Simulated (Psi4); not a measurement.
## SiH4O: polarizability calculation

System: SiH4O.
Method: HF/cc-pVTZ, RHF (Psi4 1.11).

The geometry comes from this level: PBE0-D4/def2-TZVP.

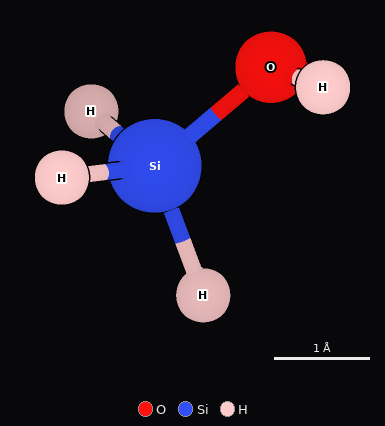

Fig. 1: The structure (ball-and-stick view, seen at a tilt). Bond lengths as drawn: H–O 0.96 Å, H–Si 1.48 to 1.49 Å and O–Si 1.65 Å.

**Input (input.dat)**
```
memory 1600 MB

molecule {
  0 1
  O      0.636700    -1.030300     0.419000
  Si    -0.035700     0.346500    -0.187000
  H      0.069100    -1.629200     0.904700
  H     -1.128300     0.045700    -1.152800
  H      1.060500     1.064900    -0.875600
  H     -0.602300     1.202400     0.891700
  symmetry c1
}

set {
  basis cc-pVTZ
  puream true
  scf_type pk
}

e = properties("hf", properties=['dipole_polarizabilities'])
```

Run as:
```bash
psi4 input.dat output.dat -n 1
```

**Output**
```
Psi4 1.11 release

   => Loading Basis Set <=

    Name: CC-PVTZ
    Role: ORBITAL
    Keyword: BASIS

         ---------------------------------------------------------
                                   SCF
                              RHF Reference
                        1 Threads,   1525 MiB Core
         ---------------------------------------------------------

  ==> Geometry <==

    Molecular point group: c1
    Full point group: C1

    Geometry (in Angstrom), charge = 0, multiplicity = 1:

       Center              X                  Y                   Z               Mass
    ------------   -----------------  -----------------  -----------------  -----------------
         O            0.457972467024    -0.903299879419     0.393244007307    15.994914619570
         SI          -0.214427532976     0.473500120581    -0.212755992693    27.976926534650
         H           -0.109627532976    -1.502199879419     0.878944007307     1.007825032230
         H           -1.307027532976     0.172700120581    -1.178555992693     1.007825032230
         H            0.881772467024     1.191900120581    -0.901355992693     1.007825032230
         H           -0.781027532976     1.329400120581     0.865944007307     1.007825032230

  Running in c1 symmetry.

  Rotational constants: A =      2.56742  B =      0.46235  C =      0.45332 [cm^-1]
  Rotational constants: A =  76969.40954  B =  13860.85813  C =  13590.24550 [MHz]
  Nuclear repulsion =   64.754891777503488

  Charge       = 0
  Multiplicity = 1
  Electrons    = 26
  Nalpha       = 13
  Nbeta        = 13

  ==> Algorithm <==

  SCF Algorithm Type is PK.
  DIIS enabled.
  MOM disabled.
  Fractional occupation disabled.
  Guess Type is SAD.
  Energy threshold   = 1.00e-06
  Density threshold  = 1.00e-06
  Integral threshold = 1.00e-12

  ==> Primary Basis <==

  Basis Set: CC-PVTZ
    Blend: CC-PVTZ
    Number of shells: 46
    Number of basis functions: 120
    Number of Cartesian functions: 134
    Spherical Harmonics?: true
    Max angular momentum: 3

  ==> Integral Setup <==

  Using in-core PK algorithm.
   Calculation information:
      Number of atoms:                   6
      Number of AO shells:              46
      Number of primitives:            118
      Number of atomic orbitals:       134
      Number of basis functions:       120

      Integral cutoff                 1.00e-12
      Number of threads:                 1

  Performing in-core PK
  Using 52714860 doubles for integral storage.
  We computed 579168 shell quartets total.
  Whereas there are 584821 unique shell quartets.

  ==> DiskJK: Disk-Based J/K Matrices <==

    J tasked:                  Yes
    K tasked:                  Yes
    wK tasked:                  No
    Memory [MiB]:             1144
    Schwarz Cutoff:          1E-12

  Minimum eigenvalue in the overlap matrix is 1.7503239580E-03.
  Reciprocal condition number of the overlap matrix is 3.2333904879E-04.
    Using symmetric orthogonalization.

  ==> Pre-Iterations <==

  SCF Guess: Superposition of Atomic Densities via on-the-fly atomic UHF (no occupation information).

   -------------------------
    Irrep   Nso     Nmo
   -------------------------
     A        120     120
   -------------------------
    Total     120     120
   -------------------------

  ==> Iterations <==

                        Total Energy        Delta E     RMS |[F,P]|

   @RHF iter SAD:  -365.48689427613778   -3.65487e+02   0.00000e+00
   @RHF iter   1:  -366.11796575215374   -6.31071e-01   3.76508e-03 ADIIS/DIIS
   @RHF iter   2:  -366.17628283881584   -5.83171e-02   2.50008e-03 ADIIS/DIIS
   @RHF iter   3:  -366.20555632598513   -2.92735e-02   2.68464e-04 ADIIS/DIIS
   @RHF iter   4:  -366.20652237421837   -9.66048e-04   5.59110e-05 DIIS
   @RHF iter   5:  -366.20657114444100   -4.87702e-05   1.18006e-05 DIIS
   @RHF iter   6:  -366.20657395592929   -2.81149e-06   2.39114e-06 DIIS
   @RHF iter   7:  -366.20657406586008   -1.09931e-07   6.31972e-07 DIIS
  Energy and wave function converged.

  ==> Post-Iterations <==

    Orbital Energies [Eh]
    ---------------------

    Doubly Occupied:

       1A    -68.796060     2A    -20.559391     3A     -6.140912
       4A     -4.247643     5A     -4.247348     6A     -4.247146
       7A     -1.344405     8A     -0.759833     9A     -0.649010
      10A     -0.555671    11A     -0.553596    12A     -0.472376
      13A     -0.455808

    Virtual:

      14A      0.121844    15A      0.178506    16A      0.188100
      17A      0.190741    18A      0.195370    19A      0.304885
      20A      0.305431    21A      0.366721    22A      0.383654
      23A      0.384040    24A      0.434889    25A      0.444653
      26A      0.444813    27A      0.543027    28A      0.581645
      29A      0.705789    30A      0.707615    31A      0.713132
      32A      0.832031    33A      0.847066    34A      0.871189
      35A      0.921729    36A      0.922092    37A      0.934495
      38A      1.041863    39A      1.043650    40A      1.105925
      41A      1.123409    42A      1.151082    43A      1.196192
      44A      1.201646    45A      1.255930    46A      1.260279
      47A      1.361732    48A      1.372170    49A      1.473491
      50A      1.514124    51A      1.519655    52A      1.558131
      53A      1.563771    54A      1.593963    55A      1.635231
      56A      1.665765    57A      1.796198    58A      1.824625
      59A      1.859806    60A      2.138468    61A      2.222735
      62A      2.288232    63A      2.338239    64A      2.554468
      65A      2.656973    66A      2.667755    67A      2.780437
      68A      2.942329    69A      3.056402    70A      3.128597
      71A      3.235809    72A      3.445829    73A      3.501117
      74A      3.508505    75A      3.546339    76A      3.565343
      77A      3.639174    78A      3.682439    79A      3.684759
      80A      3.809368    81A      3.870420    82A      3.877737
      83A      3.896896    84A      3.928553    85A      3.936358
      86A      3.981837    87A      4.026658    88A      4.107088
      89A      4.109187    90A      4.191306    91A      4.213879
      92A      4.215921    93A      4.258927    94A      4.318084
      95A      4.346774    96A      4.374919    97A      4.459368
      98A      4.481946    99A      4.521458   100A      4.577820
     101A      4.597727   102A      4.809923   103A      4.946240
     104A      4.966934   105A      4.994478   106A      5.446283
     107A      5.656654   108A      5.664125   109A      5.908652
     110A      5.937196   111A      5.956940   112A      6.959990
     113A      7.038236   114A      7.061087   115A      7.077512
     116A      7.156029   117A      7.168047   118A      7.545195
     119A      7.759772   120A     11.792530

    Final Occupation by Irrep:
              A
    DOCC [    13 ]
    NA   [    13 ]
    NB   [    13 ]

  @RHF Final Energy:  -366.20657406586008

   => Energetics <=

    Nuclear Repulsion Energy =             64.7548917775034880
    One-Electron Energy =                -635.8645325492325355
    Two-Electron Energy =                 204.9030667058689232
    Total Energy =                       -366.2065740658600816

Computation Completed

Properties will be evaluated at   0.000000,   0.000000,   0.000000 [a0]

Properties computed using the HF density matrix

 Multipole Moments:

 ------------------------------------------------------------------------------------
     Multipole            Electronic (a.u.)      Nuclear  (a.u.)        Total (a.u.)
 ------------------------------------------------------------------------------------

 L = 1.  Multiply by 2.5417464519 to convert [e a0] to [Debye]
 Dipole X            :          0.7577541           -1.2360998           -0.4783457
 Dipole Y            :         -1.2835874            1.1232591           -0.1603283
 Dipole Z            :          0.5311226           -0.3168236            0.2142991
 Magnitude           :                                                    0.5481276

 ------------------------------------------------------------------------------------

         ---------------------------------------------------------
                       CPSCF Linear Response Solver
         ---------------------------------------------------------

   ==> Requested Responses <==

    Dipole polarizabilities

   ==> Coupled-Perturbed RHF Solver <==

    Maxiter             =         100
    Convergence         =   1.000E-06
    Number of equations =           3
   -----------------------------------------------------
     Iter   Residual RMS      Max RMS  Remain  Time [s]
   -----------------------------------------------------
    Guess      1.930e+00    1.966e+00       3         0
        1      6.299e-01    7.553e-01       3         1
        2      2.012e-01    2.522e-01       3         1
        3      5.046e-02    6.289e-02       3         2
        4      1.156e-02    1.409e-02       3         2
        5      2.770e-03    3.242e-03       3         3
        6      7.776e-04    9.282e-04       3         3
        7      1.972e-04    2.215e-04       3         4
        8      3.518e-05    3.968e-05       3         4
        9      7.486e-06    8.091e-06       3         5
       10      1.826e-06    2.015e-06       3         5
       11      3.954e-07    5.083e-07       0         6
   -----------------------------------------------------

    Solver has converged.

   ==> Response Properties <==

    => Dipole polarizabilities <=

              X          Y          Z
    ----- ---------- ---------- ----------
      X     28.30028    0.79408   -0.52430
      Y      0.79408   28.00982   -0.20374
      Z     -0.52430   -0.20374   28.26436

	total time  =         11 seconds =       0.18 minutes

    Psi4 run time: 0:00:10.88
```

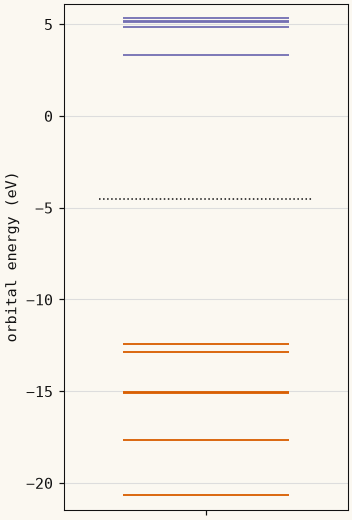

Fig. 2: Orbital energies near the frontier; the dotted line parts filled from empty levels, and levels within 0.02 eV of each other stand side by side. Highest filled −12.40 eV, lowest empty 3.32 eV, 15.72 eV apart.

**Key numbers**

| quantity | value |
| --- | --- |
| outcome | converged |
| total energy | −366.206574 hartree |
| basis functions | 120 |
| HOMO | −12.40 eV |
| LUMO | 3.32 eV |
| dipole moment | 1.39 D |
| hardware | 1 thread of AMD EPYC (Zen 5), 16 GiB of memory available, shared host |
| wall time | 12 s |
| peak memory | 0.79 GiB |
